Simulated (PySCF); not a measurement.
## Electronic structure of C₆H₁₁NOSi (SMILES [H]/N=C(/CC#C[SiH3])COC) in real space

The calculation's input:

```
{"job": {"kind": "nmr", "xc": "PBE0", "basis": "pcSseg-1"}, "charge": 0, "multiplicity": 1}
C     -3.152062    -0.412624    -0.999342
O     -2.480650     0.202145     0.067106
C     -1.135932     0.498280    -0.220920
C     -0.508360     1.188729     0.970644
N     -1.078744     1.436197     2.058202
C      0.931784     1.600011     0.789379
C      1.763226     0.459449     0.457182
C      2.435566    -0.501205     0.178839
Si     3.471736    -1.972323    -0.227175
H     -2.671816    -1.357476    -1.282398
H     -3.183938     0.243011    -1.878746
H     -4.166103    -0.608012    -0.656562
H     -0.569150    -0.421183    -0.443377
H     -1.063778     1.154416    -1.104900
H     -2.048967     1.129875     2.096884
H      1.278072     2.055517     1.719608
H      0.999386     2.339703    -0.015356
H      3.959759    -2.561143     1.021013
H      2.628394    -2.927106    -0.954002
H      4.586428    -1.535581    -1.071715
```

Launched as:

```sh
OMP_NUM_THREADS=1 python probes_run.py task.json out
```

Geometry: GFN2-xTB.

These are results of PBE0/pcSseg-1, SCF density, gas phase, non-relativistic in PySCF 2.14.0, not measurements.

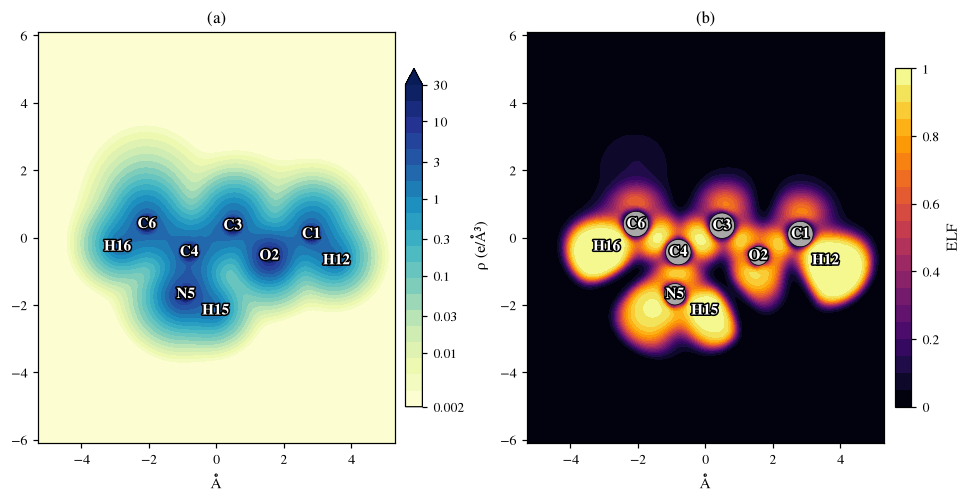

Figure 1. (a) total electron density; (b) electron localisation function on the plane of atoms C3, C4 and C6. Grey discs cover the atomic cores in the ELF map.

Q: Interpret the plot.

A: The plane passes through C, O, N and H nuclei.
C–N (1.25 Å): the density is about 2.9 e/Å³ at the midpoint; the ELF peaks at about 0.90 between the atoms: a short, multiple covalent bond.
C–O (1.40 Å): ρ at the midpoint is about 2.1 e/Å³, with its minimum of 1.8 e/Å³ about 0.5 Å from C; the ELF peaks at about 0.90 between the atoms: a polar covalent bond.
N–H (1.02 Å): the density is about 2.8 e/Å³ at the midpoint; the ELF climbs to about 1 towards the hydrogen, as it does in any bond to H: an ordinary covalent bond to hydrogen.
C–H (1.09 Å): ρ at the midpoint is about 2.1 e/Å³; the ELF climbs to about 1 towards the hydrogen; a covalent bond by its length.
The ELF also peaks beside N5 and O2, away from the bonds: lone-pair regions.

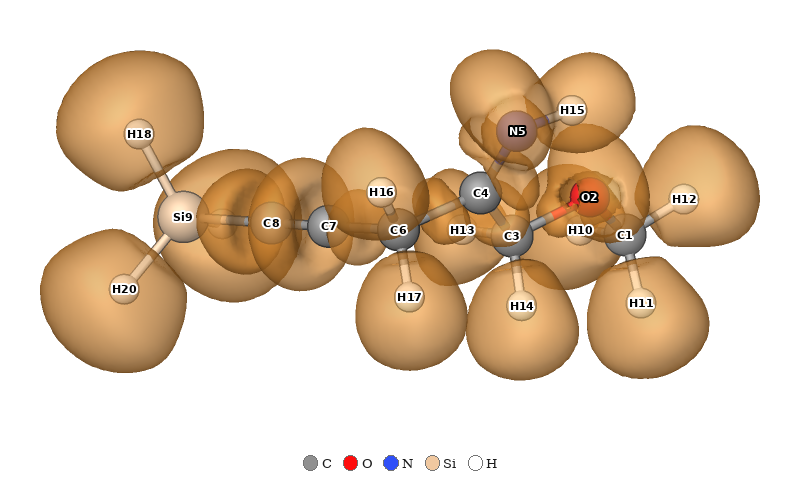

Figure 2. Isosurface of the electron localisation function at 0.75 (orange), seen from one side. Core shells and regions of very low density are left out.

Q: Identify the bonds, lone pairs and shells in this picture.

A: The ELF exceeds this value in four regions between bonded C–C atoms (shared pairs), one region between bonded C–Si atoms (shared pairs), ten regions around hydrogen nuclei, one region on O in which the atom's valence shell and bonds are merged and one joined region spread over several atoms (H, N), in which their bonds and any lone pairs are merged.


C–C (1.21 Å): the ELF peaks at about 0.85 between the atoms; a multiple bond.

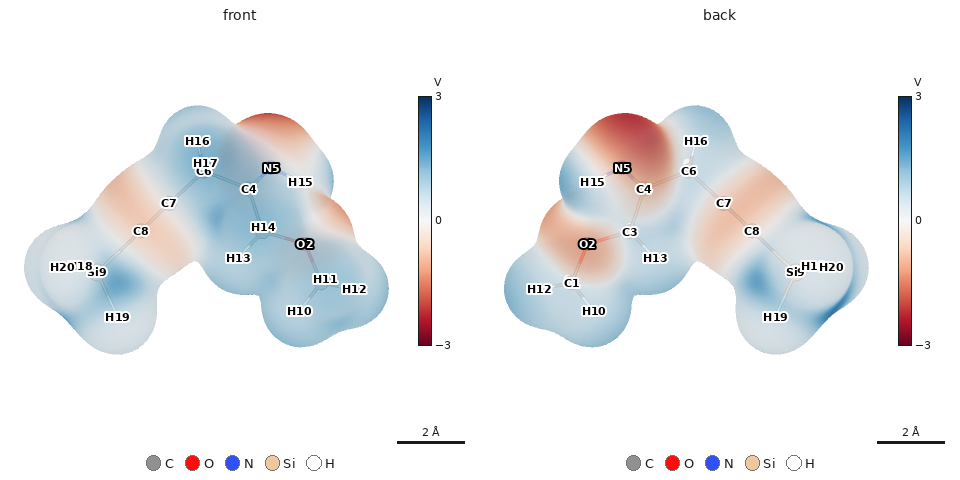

Figure 3. The molecular electrostatic potential painted on the density surface at 0.004 e/bohr³, seen from the front and from behind; the colour scale runs from red (negative) to blue (positive).

Q: Describe the electrostatic potential map.

A: The most negative region (about −2.2 V) lies over N5, the most positive (about +1.9 V) over Si9. N5 is a likely acceptor of a hydrogen bond.

Cost: the PBE0/pcSseg-1 NMR shielding run behind this (20 atoms in its input) took 56 s (wall time) on one thread of Arm Neoverse V1, with a peak memory of 0.96 GiB. The host was shared, so the time is rough.
